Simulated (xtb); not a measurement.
Frequency calculation of C$_{2}$H$_{6}$GeS

C$_{2}$H$_{6}$GeS, SMILES C1[CH2][GeH2][S]1, computed with GFN1-xTB (xtb 6.7.1 later snapshot).

The geometry was optimised with GFN1-xTB.

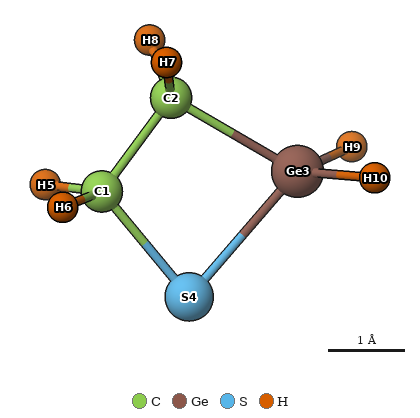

Fig. 1: The structure (ball-and-stick view, seen at a tilt; atoms are numbered from 1 in the order of the input). Sticks mark near contacts. Bond lengths as drawn: C–C 1.54 Å, C–Ge 1.97 Å, C–H 1.09 Å, C–S 1.85 Å, Ge–H 1.49 Å and Ge–S 2.19 Å.

Input file (coord)
```
$coord
     -1.903143180111      1.355519446455     -0.450132762886  c
      0.779474231886      0.593222825043     -1.269952647532  c
      1.305933032945     -1.852120574746      1.476820966395  ge
     -2.521329287259     -0.577783762604      2.390144499688  s
     -3.314107191062      0.943351281413     -1.885833288809  h
     -2.044626975061      3.348783665449      0.028270302824  h
      2.056456660602      2.221297470453     -1.277719421904  h
      0.786333937718     -0.197211818366     -3.182204307564  h
      1.567319950503     -4.567732604878      0.781307266227  h
      3.287688819840     -1.267344825480      3.389318290823  h
$end
```

File input.inp
```
$hess
   sccacc=10
$end
```

Hardware: 1 thread of Arm Neoverse N1, 16 GiB of memory available, shared host.

Launch command:
```bash
xtb coord --hess --gfn 1 --uhf 0 -I input.inp | tee run.log
```

What the program printed
```
* xtb version 6.7.1
   ID    Z sym.   atoms
    1    6 c      1, 2
    2   32 ge     3
    3   16 s      4
    4    1 h      5-10

           -------------------------------------------------
          |                Calculation Setup                |
           -------------------------------------------------

          program call               : xtb coord --hess --gfn 1 --uhf 0 -I input.inp
          coordinate file            : coord
          omp threads                :                     1

           -------------------------------------------------
          |                 G F N 1 - x T B                 |
           -------------------------------------------------

      * Hamiltonian:
        H0-scaling (s, p, d)           1.850000    2.250000    2.000000
        zeta-weighting                 0.000000
      * Dispersion:
        s8                             2.400000
        a1                             0.630000
        a2                             5.000000
        s9                             0.000000
      * Repulsion:
        kExp                           1.500000
        rExp                           1.000000
      * Coulomb:
        alpha                          2.000000
        third order                    atomic
        anisotropic                    false
      * Halogen bond correction:
        rad-scale                      1.300000
        damping                        0.440000

          ...................................................
          :                      SETUP                      :
          :.................................................:
          :  # basis functions                  40          :
          :  # atomic orbitals                  38          :
          :  # shells                           22          :
          :  # electrons                        24          :
          :  # halogen bonds                     0          :
          :  max. iterations                   250          :
          :  Hamiltonian                  GFN1-xTB          :
          :  restarted?                      false          :
          :  GBSA solvation                  false          :
          :  PC potential                    false          :
          :  electronic temp.          300.0000000     K    :
          :  accuracy                    1.0000000          :
          :  -> integral cutoff          0.2500000E+02      :
          :  -> integral neglect         0.1000000E-07      :
          :  -> SCF convergence          0.1000000E-05 Eh   :
          :  -> wf. convergence          0.2000000E-04 e    :
          :  Broyden damping             0.4000000          :
          :  net charge                          0          :
          :  unpaired electrons                  0          :
          ...................................................

 iter      E             dE          RMSdq      gap      omega  full diag
   1    -12.8883506 -0.128884E+02  0.676E+00    5.39       0.0  T
   2    -12.9172080 -0.288574E-01  0.406E+00    4.88       1.0  T
   3    -12.7702600  0.146948E+00  0.285E+00    5.33       1.0  T
   4    -12.9438823 -0.173622E+00  0.541E-01    5.25       1.0  T
   5    -12.9462046 -0.232236E-02  0.130E-01    5.21       1.0  T
   6    -12.9468178 -0.613141E-03  0.377E-02    5.23       1.0  T
   7    -12.9468239 -0.613409E-05  0.147E-02    5.23       2.2  T
   8    -12.9468190  0.490569E-05  0.198E-02    5.23       1.6  T
   9    -12.9468273 -0.825723E-05  0.216E-03    5.23      14.6  T
  10    -12.9468273 -0.811249E-07  0.772E-04    5.23      41.0  T
  11    -12.9468274 -0.116730E-07  0.589E-05    5.23     536.9  T
  12    -12.9468274 -0.502034E-10  0.107E-05    5.23    2953.0  T

   *** convergence criteria satisfied after 12 iterations ***

         #    Occupation            Energy/Eh            Energy/eV
      -------------------------------------------------------------
         1        2.0000           -0.8628213             -23.4786
       ...           ...                  ...                  ...
         6        2.0000           -0.5320816             -14.4787
         7        2.0000           -0.5003737             -13.6159
         8        2.0000           -0.4976857             -13.5427
         9        2.0000           -0.4769302             -12.9779
        10        2.0000           -0.4505003             -12.2587
        11        2.0000           -0.4288174             -11.6687
        12        2.0000           -0.4188624             -11.3978 (HOMO)
        13                         -0.2266473              -6.1674 (LUMO)
        14                         -0.1886839              -5.1343
        15                         -0.1820762              -4.9545
        16                         -0.1732584              -4.7146
        17                         -0.1526774              -4.1546
       ...                                ...                  ...
        38                          0.5268393              14.3360
      -------------------------------------------------------------
                  HL-Gap            0.1922151 Eh            5.2304 eV
             Fermi-level           -0.3227548 Eh           -8.7826 eV

 SCC (total)                   0 d,  0 h,  0 min,  0.013 sec
 SCC setup                      ...        0 min,  0.000 sec (  0.767%)
 Dispersion                     ...        0 min,  0.000 sec (  0.309%)
 classical contributions        ...        0 min,  0.000 sec (  0.074%)
 integral evaluation            ...        0 min,  0.003 sec ( 20.947%)
 iterations                     ...        0 min,  0.004 sec ( 34.919%)
 molecular gradient             ...        0 min,  0.005 sec ( 41.475%)
 printout                       ...        0 min,  0.000 sec (  1.401%)

         :::::::::::::::::::::::::::::::::::::::::::::::::::::
         ::                     SUMMARY                     ::
         :::::::::::::::::::::::::::::::::::::::::::::::::::::
         :: total energy             -12.836018826215 Eh    ::
         :: gradient norm              0.000056457230 Eh/a0 ::
         :: HOMO-LUMO gap              5.230440422411 eV    ::
         ::.................................................::
         :: SCC energy               -12.946827359006 Eh    ::
         :: -> electrostatic           0.014842920305 Eh    ::
         :: repulsion energy           0.114438604080 Eh    ::
         :: dispersion energy         -0.003630071289 Eh    ::
         :: halogen bond corr.         0.000000000000 Eh    ::
         :: add. restraining           0.000000000000 Eh    ::
         :: total charge              -0.000000000000 e     ::
         :::::::::::::::::::::::::::::::::::::::::::::::::::::

           -------------------------------------------------
          |                Numerical Hessian                |
           -------------------------------------------------
step length          :   0.00500
SCC accuracy         :  10.00000
Hessian scale factor :   1.00000
frozen atoms in %    :   0.00000    0
RMS gradient         :   0.00006
estimated CPU  time      0.01 min

writing file <hessian>, containing the non-mass-weighted Hessian matrix in atomic units (Eₕ/Bohr²).

 projected vibrational frequencies (cm⁻¹)
eigval :       -0.00    -0.00    -0.00    -0.00     0.00     0.00
eigval :       63.60   358.55   412.88   463.26   546.20   629.54
eigval :      652.36   697.20   746.33   836.65   857.23   999.01
eigval :     1040.81  1143.31  1188.16  1227.19  1407.55  1463.24
eigval :     2149.30  2166.83  2955.80  2977.55  3061.87  3079.74
           -------------------------------------------------
          |                Property Printout                |
           -------------------------------------------------

    * Orbital Energies and Occupations

         #    Occupation            Energy/Eh            Energy/eV
      -------------------------------------------------------------
         1        2.0000           -0.8628212             -23.4786
         2        2.0000           -0.6534472             -17.7812
         3        2.0000           -0.6337469             -17.2451
         4        2.0000           -0.5983326             -16.2815
         5        2.0000           -0.5577077             -15.1760
         6        2.0000           -0.5320815             -14.4787
         7        2.0000           -0.5003737             -13.6159
         8        2.0000           -0.4976857             -13.5427
         9        2.0000           -0.4769302             -12.9779
        10        2.0000           -0.4505003             -12.2587
        11        2.0000           -0.4288174             -11.6687
        12        2.0000           -0.4188624             -11.3978 (HOMO)
        13                         -0.2266473              -6.1674 (LUMO)
        14                         -0.1886840              -5.1344
        15                         -0.1820764              -4.9546
        16                         -0.1732586              -4.7146
        17                         -0.1526774              -4.1546
        18                         -0.1341373              -3.6501
        19                         -0.1123774              -3.0579
        20                         -0.0879132              -2.3922
        21                         -0.0791233              -2.1531
        22                         -0.0749143              -2.0385
        23                         -0.0624179              -1.6985
       ...                                ...                  ...
        38                          0.5268392              14.3360
      -------------------------------------------------------------
                  HL-Gap            0.1922151 Eh            5.2304 eV
             Fermi-level           -0.3227548 Eh           -8.7826 eV

  Mulliken/CM5 charges         n(s)   n(p)   n(d)
     1      0.02653 -0.06361   1.039  2.934  0.000
     2     -0.13732 -0.22679   1.070  3.067  0.000
     3      0.17837  0.02523   1.375  2.003  0.444
     4     -0.11887 -0.14229   1.942  4.187 -0.010
     5      0.02761  0.08374   0.972  0.000  0.000
     6      0.02760  0.08373   0.972  0.000  0.000
     7      0.04158  0.09620   0.958  0.000  0.000
     8      0.04160  0.09624   0.958  0.000  0.000
     9     -0.04354  0.02380   1.044  0.000  0.000
    10     -0.04357  0.02376   1.044  0.000  0.000

Wiberg/Mayer (AO) data.
largest (>0.10) Wiberg bond orders for each atom

 ---------------------------------------------------------------------------
     #   Z sym  total        # sym  WBO       # sym  WBO       # sym  WBO
 ---------------------------------------------------------------------------
     1   6      3.977 --     2      1.018     6      0.993     5      0.993
                             4      0.950
     2   6      3.977 --     1      1.018     3      0.967     7      0.954
                             8      0.954
     3  32      4.198 --     4      1.341     2      0.967    10      0.906
                             9      0.906
     4  16      2.392 --     3      1.341     1      0.950
     5   1      1.017 --     1      0.993
     6   1      1.017 --     1      0.993
     7   1      1.003 --     2      0.954
     8   1      1.003 --     2      0.954
     9   1      1.000 --     3      0.906
    10   1      1.000 --     3      0.906
 ---------------------------------------------------------------------------

Topologies differ in total number of bonds
Writing topology from bond orders to xtbtopo.mol

 dipole moment from electron density (au)
     X       Y       Z
   0.2191   0.3883  -0.6339  total (Debye):    1.970

           -------------------------------------------------
          |               Frequency Printout                |
           -------------------------------------------------
 projected vibrational frequencies (cm⁻¹)
eigval :       -0.00    -0.00    -0.00    -0.00     0.00     0.00
eigval :       63.60   358.55   412.88   463.26   546.20   629.54
eigval :      652.36   697.20   746.33   836.65   857.23   999.01
Molecule has the following symmetry elements: (sigma)
It seems to be the Cs point group
eigval :     1040.81  1143.31  1188.16  1227.19  1407.55  1463.24
eigval :     2149.30  2166.83  2955.80  2977.55  3061.87  3079.74
 reduced masses (amu)
    1:      6.00    2:      6.06    3:      6.51    4:      5.68    5:     12.47    6:     11.34
    7:      1.89    8:      9.35    9:      1.04   10:     16.96   11:      1.07   12:      1.37
   13:      2.42   14:      1.22   15:      4.28   16:      1.24   17:      1.02   18:      2.29
   19:      1.06   20:      1.57   21:      1.18   22:      1.33   23:      1.10   24:      1.10
   25:      1.02   26:      1.02   27:      1.05   28:      1.10   29:      1.05   30:      1.11
 IR intensities (km·mol⁻¹)
    1:      0.69    2:      0.42    3:      0.91    4:      0.99    5:      0.11    6:      0.97
    7:      0.54    8:     11.36    9:     28.70   10:     59.34   11:     42.13   12:    197.60
   13:      7.61   14:     65.57   15:      2.20   16:      9.40   17:    222.54   18:      2.53
   19:     10.50   20:      8.18   21:      1.19   22:      4.46   23:     13.61   24:      2.67
   25:    548.38   26:    248.65   27:     72.59   28:     30.89   29:     37.18   30:     22.01
 Raman intensities (Ä⁴*amu⁻¹)
    1:      0.00    2:      0.00    3:      0.00    4:      0.00    5:      0.00    6:      0.00
    7:      0.00    8:      0.00    9:      0.00   10:      0.00   11:      0.00   12:      0.00
   13:      0.00   14:      0.00   15:      0.00   16:      0.00   17:      0.00   18:      0.00
   19:      0.00   20:      0.00   21:      0.00   22:      0.00   23:      0.00   24:      0.00
   25:      0.00   26:      0.00   27:      0.00   28:      0.00   29:      0.00   30:      0.00
 output can be read by thermo (or use thermo option).
 writing <g98.out> molden fake output.
 recommended (thermochemical) frequency scaling factor: 1.0
           -------------------------------------------------
          |             Thermodynamic Functions             |
           -------------------------------------------------

cs  symmetry found (for desy threshold:  0.10E+00) used in thermo

          ...................................................
          :                      SETUP                      :
          :.................................................:
          :  # frequencies                          24      :
          :  # imaginary freq.                       0      :
          :  linear?                             false      :
          :  only rotor calc.                    false      :
          :  symmetry                               cs      :
          :  rotational number                       1      :
          :  scaling factor                  1.0000000      :
          :  rotor cutoff                   50.0000000 cm⁻¹ :
          :  imag. cutoff                  -20.0000000 cm⁻¹ :
          :.................................................:

    mode    ω/cm⁻¹     T·S(HO)/kcal·mol⁻¹    T·S(FR)/kcal·mol⁻¹   T·S(vib)
   ------------------------------------------------------------------------
       1     63.60    -1.29461 ( 72.36%)    -0.98474 ( 27.64%)    -1.20897
   ------------------------------------------------------------------------

   temp. (K)  partition function   enthalpy   heat capacity  entropy
                                   cal/mol     cal/K/mol   cal/K/mol   J/K/mol
 298.15  VIB   7.97                 1665.953     13.365      9.427
         ROT  0.128E+06              888.727      2.981     26.350
         INT  0.102E+07             2554.680     16.346     35.777
         TR   0.479E+26             1481.212      4.968     40.607
         TOT                        4035.8923    21.3137    76.3841   319.5909

       T/K    H(0)-H(T)+PV         H(T)/Eh          T*S/Eh         G(T)/Eh
   ------------------------------------------------------------------------
    298.15    0.643160E-02    0.773377E-01    0.362925E-01    0.410451E-01
   ------------------------------------------------------------------------

         :::::::::::::::::::::::::::::::::::::::::::::::::::::
         ::                  THERMODYNAMIC                  ::
         :::::::::::::::::::::::::::::::::::::::::::::::::::::
         :: total free energy         -12.794973691124 Eh   ::
         ::.................................................::
         :: total energy              -12.836018826218 Eh   ::
         :: zero point energy           0.070906064872 Eh   ::
         :: G(RRHO) w/o ZPVE           -0.029860929779 Eh   ::
         :: G(RRHO) contrib.            0.041045135093 Eh   ::
         :::::::::::::::::::::::::::::::::::::::::::::::::::::

           -------------------------------------------------
          | TOTAL ENERGY              -12.836018826218 Eh   |
          | TOTAL ENTHALPY            -12.758681157509 Eh   |
          | TOTAL FREE ENERGY         -12.794973691124 Eh   |
          | GRADIENT NORM               0.000056393940 Eh/α |
          | HOMO-LUMO GAP               5.230438038926 eV   |
           -------------------------------------------------

------------------------------------------------------------------------
------------------------------------------------------------------------
 total:
 *  cpu-time:     0 d,  0 h,  0 min,  0.560 sec
 * ratio c/w:     1.000 speedup
 SCF:
 *  cpu-time:     0 d,  0 h,  0 min,  0.013 sec
 * ratio c/w:     1.000 speedup
 analytical hessian:
 *  cpu-time:     0 d,  0 h,  0 min,  0.538 sec
 * ratio c/w:     1.000 speedup
```

Standard error
```
normal termination of xtb
```

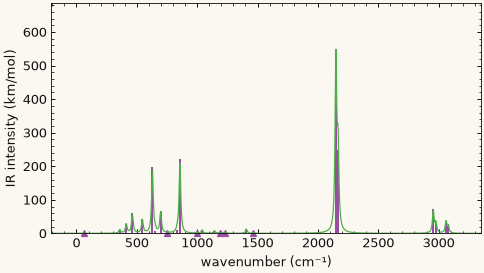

Fig. 2: Harmonic infrared spectrum, unscaled: sticks (degenerate modes added up, dark ones marked on the axis) with a Lorentzian envelope of 16 cm⁻¹ full width, scaled to the tallest stick. 24 modes from 64 to 3080 cm⁻¹, none imaginary. The strongest line is at 2149 cm⁻¹ (548 km/mol).

Key numbers

```csv
quantity,value
outcome,converged
electrons treated,24
total energy,−12.836019 hartree
dispersion energy,−0.003630 hartree
basis functions,40
HOMO,−11.40 eV
LUMO,−6.17 eV
zero-point energy,0.070906 hartree
dipole moment,1.97 D
"wavenumbers, lowest and highest",64 and 3080 cm⁻¹
wall time,0.57 s
peak memory,0.073 GiB
```

Notes

Settings noted for this run: method = gfn1-xtb; task = frequencies; x = {"hess_scc_accuracy": 10}; geo = {"prev": "A"}. These settings are looser than, or depart from, a standard set-up, so the numbers are not reference values for this system.
